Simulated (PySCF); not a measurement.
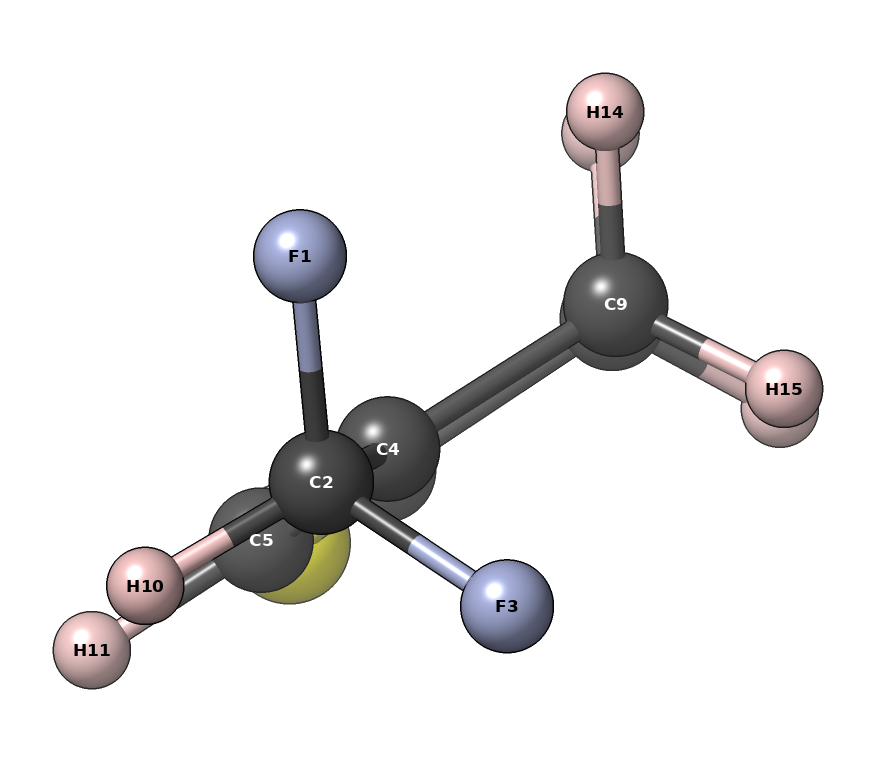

C4 lies behind C2. The molecule seen a little off the C2–C4 bond, C2 in front. Atoms fade into the background with distance from the viewer. The geometry was computed by an optimisation with GFN2-xTB. No frequency run is at hand to confirm it as a minimum.

What is the torsion angle F1–C2–C4–C9? The sign is positive where the front bond must turn clockwise to cover the back bond.

Answer. 56°, synclinal (gauche).

A run of the TDDFT CAM-B3LYP/def2-SVPD calculation behind this (15 atoms in its input) needed 71 s of wall time on one thread of Intel Xeon, with a peak memory of 1.1 GiB. The host was shared with other jobs, which can slow a run.
